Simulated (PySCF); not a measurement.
**Single-point calculation of C₂HN (charge +1)**

- system: C₂HN, charge +1, multiplicity 2
- method: CCSD(T)/STO-3G, ROHF (PySCF 2.14.0)

The geometry is that of the parent species in another charge or spin state. The geometry comes from this level: GFN2-xTB.

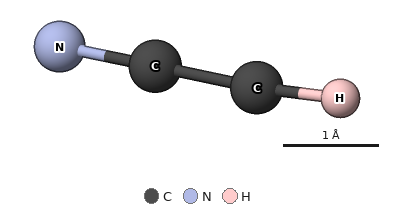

*The structure as given in the input (ball-and-stick view, seen at a tilt).*

Bond lengths as drawn: C–C 1.27 Å, C–H 1.05 Å and C–N 1.20 Å.

**Input file (run.py)**
```python
from pyscf import gto, cc

mol = gto.M(
    atom='''
C    0.557530  -0.360710   0.113220
C   -0.512560   0.297740  -0.082980
N   -1.523420   0.914290  -0.264090
H    1.478450  -0.851310   0.233850
''',
    verbose=4,
    basis='sto-3g',
    max_memory=1860,
    spin=1,
    charge=1,
)

hf = mol.ROHF()
hf.conv_tol = 1e-10
hf.kernel()
if not hf.converged:
    hf = hf.newton().run(hf.mo_coeff, hf.mo_occ)

mycc = cc.CCSD(hf, frozen=3)
mycc.kernel()
e_t = mycc.ccsd_t()
e_tot = mycc.e_tot + e_t
print('Final energy', e_tot)
```

Machine: 1 thread of Arm Neoverse V1, 24 GiB of memory available, shared host.

Launched with:
```bash
OMP_NUM_THREADS=1 python run.py
```

**Log**
```
PySCF version 2.14.0

[INPUT] num. atoms = 4
[INPUT] num. electrons = 19
[INPUT] charge = 1
[INPUT] spin (= nelec alpha-beta = 2S) = 1
[INPUT] symmetry False subgroup None
[INPUT] Mole.unit = angstrom
[INPUT] Symbol           X                Y                Z      unit          X                Y                Z       unit  Magmom
[INPUT]  1 C      0.557530000000  -0.360710000000   0.113220000000 AA    1.053579006229  -0.681643110392   0.213954791823 Bohr   0.0
[INPUT]  2 C     -0.512560000000   0.297740000000  -0.082980000000 AA   -0.968598022407   0.562647056328  -0.156809473816 Bohr   0.0
[INPUT]  3 N     -1.523420000000   0.914290000000  -0.264090000000 AA   -2.878846572685   1.727757698429  -0.499057772236 Bohr   0.0
[INPUT]  4 H      1.478450000000  -0.851310000000   0.233850000000 AA    2.793865588863  -1.608742747103   0.441912454230 Bohr   0.0

nuclear repulsion = 47.9794721971051
number of shells = 10
number of NR pGTOs = 48
number of NR cGTOs = 16
basis = sto-3g
ecp = {}

******** <class 'pyscf.scf.rohf.ROHF'> ********
method = ROHF
initial guess = minao
damping factor = 0
level_shift factor = 0
DIIS = <class 'pyscf.scf.diis.CDIIS'>
diis_start_cycle = 1
diis_space = 8
diis_damp = 0
SCF conv_tol = 1e-10
SCF conv_tol_grad = None
SCF max_cycles = 50
direct_scf = True
direct_scf_tol = 1e-13
num. doubly occ = 9  num. singly occ = 1
Set gradient conv threshold to 1e-05
init E= -129.492336185588

WARN: HOMO -0.0737800252811581 >= LUMO -0.0734398898255145

cycle= 1 E= -128.502053790053  delta_E= 0.99  |g|= 0.592  |ddm|= 2.21
  HOMO = -0.501575972874419  LUMO = -0.344005222584688  gap/eV = 4.28772
cycle= 2 E= -128.442028914835  delta_E= 0.06  |g|= 0.691  |ddm|= 1.03
  HOMO = -0.48076527273791  LUMO = -0.295672027890891  gap/eV = 5.03664
cycle= 3 E= -128.641546876096  delta_E= -0.2  |g|= 0.0784  |ddm|= 0.659
  HOMO = -0.475032156493779  LUMO = -0.280987545905052  gap/eV = 5.28022
cycle= 4 E= -128.645102915297  delta_E= -0.00356  |g|= 0.0279  |ddm|= 0.121
  HOMO = -0.47202052047565  LUMO = -0.275637291474983  gap/eV = 5.34386
cycle= 5 E= -128.64611028574  delta_E= -0.00101  |g|= 0.0155  |ddm|= 0.0491
  HOMO = -0.474077758427417  LUMO = -0.275371199136314  gap/eV = 5.40708
cycle= 6 E= -128.647183193614  delta_E= -0.00107  |g|= 0.0145  |ddm|= 0.0637
  HOMO = -0.473990975548636  LUMO = -0.27360161801755  gap/eV = 5.45287
cycle= 7 E= -128.648729459714  delta_E= -0.00155  |g|= 0.00856  |ddm|= 0.12
  HOMO = -0.473736912412033  LUMO = -0.272197653975091  gap/eV = 5.48416
cycle= 8 E= -128.648812140814  delta_E= -8.27e-05  |g|= 0.00836  |ddm|= 0.126
  HOMO = -0.473240414011981  LUMO = -0.272001345807929  gap/eV = 5.47599
cycle= 9 E= -128.648648683669  delta_E= 0.000163  |g|= 0.0107  |ddm|= 0.0155
  HOMO = -0.475073107237928  LUMO = -0.272137972549556  gap/eV = 5.52215
cycle= 10 E= -128.64890804349  delta_E= -0.000259  |g|= 0.00583  |ddm|= 0.0265
  HOMO = -0.475580279562498  LUMO = -0.272336950642703  gap/eV = 5.53053
cycle= 11 E= -128.649022053845  delta_E= -0.000114  |g|= 0.00312  |ddm|= 0.0204
  HOMO = -0.475874451401647  LUMO = -0.272551752955049  gap/eV = 5.53269
cycle= 12 E= -128.649068413724  delta_E= -4.64e-05  |g|= 0.000762  |ddm|= 0.0194
  HOMO = -0.476000361803988  LUMO = -0.272637393699278  gap/eV = 5.53379
cycle= 13 E= -128.649071381018  delta_E= -2.97e-06  |g|= 0.000111  |ddm|= 0.00755
  HOMO = -0.475976604531688  LUMO = -0.272627592550818  gap/eV = 5.53341
cycle= 14 E= -128.649071455289  delta_E= -7.43e-08  |g|= 9.42e-06  |ddm|= 0.001
  HOMO = -0.475973643576419  LUMO = -0.272629373292611  gap/eV = 5.53328
cycle= 15 E= -128.64907145403  delta_E= 1.26e-09  |g|= 1.48e-05  |ddm|= 0.000119
  HOMO = -0.475972939505706  LUMO = -0.2726277318099  gap/eV = 5.53330
cycle= 16 E= -128.649071455367  delta_E= -1.34e-09  |g|= 1.62e-06  |ddm|= 0.000132
  HOMO = -0.475972882041727  LUMO = -0.272627652482389  gap/eV = 5.53331
cycle= 17 E= -128.649071455378  delta_E= -1.11e-11  |g|= 1.48e-06  |ddm|= 8.27e-06
  HOMO = -0.475972867386564  LUMO = -0.272627648224171  gap/eV = 5.53331
Extra cycle  E= -128.649071455385  delta_E= -6.96e-12  |g|= 1.48e-06  |ddm|= 5.05e-06
converged SCF energy = -128.649071455385

WARN: RCCSD method does not support ROHF method. ROHF object is converted to UHF object and UCCSD method is called.

******** <class 'pyscf.cc.uccsd.UCCSD'> ********
CC2 = 0
CCSD nocc = (np.int64(7), np.int64(6)), nmo = (13, 13)
frozen orbitals 3
max_cycle = 50
direct = 0
conv_tol = 1e-07
conv_tol_normt = 1e-06
diis_space = 6
diis_start_cycle = 0
diis_start_energy_diff = 1e+09
Init t2, MP2 energy = -0.179846661058524
Init E_corr(UCCSD) = -0.185169764024346
cycle = 1  E_corr(UCCSD) = -0.192649186314658  dE = -0.00747942229  norm(t1,t2) = 0.112392
cycle = 2  E_corr(UCCSD) = -0.20469157106316  dE = -0.0120423847  norm(t1,t2) = 0.0487417
cycle = 3  E_corr(UCCSD) = -0.20940131301484  dE = -0.00470974195  norm(t1,t2) = 0.0323606
cycle = 4  E_corr(UCCSD) = -0.213895191585976  dE = -0.00449387857  norm(t1,t2) = 0.0170001
cycle = 5  E_corr(UCCSD) = -0.213984394647056  dE = -8.92030611e-05  norm(t1,t2) = 0.008603
cycle = 6  E_corr(UCCSD) = -0.21405263795068  dE = -6.82433036e-05  norm(t1,t2) = 0.00373511
cycle = 7  E_corr(UCCSD) = -0.21418969600135  dE = -0.000137058051  norm(t1,t2) = 0.00188455
cycle = 8  E_corr(UCCSD) = -0.214132536308284  dE = 5.71596931e-05  norm(t1,t2) = 0.000660816
cycle = 9  E_corr(UCCSD) = -0.214136381713053  dE = -3.84540477e-06  norm(t1,t2) = 0.00037684
cycle = 10  E_corr(UCCSD) = -0.214136620504051  dE = -2.38790998e-07  norm(t1,t2) = 0.000161545
cycle = 11  E_corr(UCCSD) = -0.214139711950623  dE = -3.09144657e-06  norm(t1,t2) = 0.000100642
cycle = 12  E_corr(UCCSD) = -0.214137652840869  dE = 2.05910975e-06  norm(t1,t2) = 6.00507e-05
cycle = 13  E_corr(UCCSD) = -0.214135337012098  dE = 2.31582877e-06  norm(t1,t2) = 2.90745e-05
cycle = 14  E_corr(UCCSD) = -0.214134877231382  dE = 4.59780716e-07  norm(t1,t2) = 1.5607e-05
cycle = 15  E_corr(UCCSD) = -0.21413519110237  dE = -3.13870988e-07  norm(t1,t2) = 9.2746e-06
cycle = 16  E_corr(UCCSD) = -0.214135462184134  dE = -2.71081764e-07  norm(t1,t2) = 4.94844e-06
cycle = 17  E_corr(UCCSD) = -0.214135628158573  dE = -1.65974439e-07  norm(t1,t2) = 2.94618e-06
cycle = 18  E_corr(UCCSD) = -0.214135576702674  dE = 5.14558993e-08  norm(t1,t2) = 1.81114e-06
cycle = 19  E_corr(UCCSD) = -0.214135541357984  dE = 3.53446895e-08  norm(t1,t2) = 1.16731e-06
cycle = 20  E_corr(UCCSD) = -0.214135521402044  dE = 1.99559401e-08  norm(t1,t2) = 9.43999e-07
```

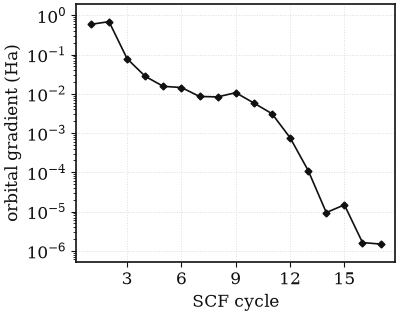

*Convergence of the self-consistent field: orbital gradient against the SCF cycle.*

The residual falls almost steadily, with no more than small rises.

```
UCCSD converged
E(UCCSD) = -128.8632069767872  E_corr = -0.2141355214020442
UCCSD(T) correction = -0.00874699671312417
Final energy -128.87195397350027
```

**Key numbers**

```csv
quantity,value
outcome,converged
total energy,−128.871954 hartree
SCF energy,−128.649071 hartree
correlation energy,−0.222883 hartree
(T) correction,−0.008747 hartree
basis functions,16
T1 diagnostic,0.047
⟨S²⟩,0.750
wall time,1.2 s
peak memory,0.12 GiB
```

**Notes**

The record of the run, not the program, notes: dipole of an ion depends on the origin; ROHF orbitals without semicanonical step; large T1 diagnostic.
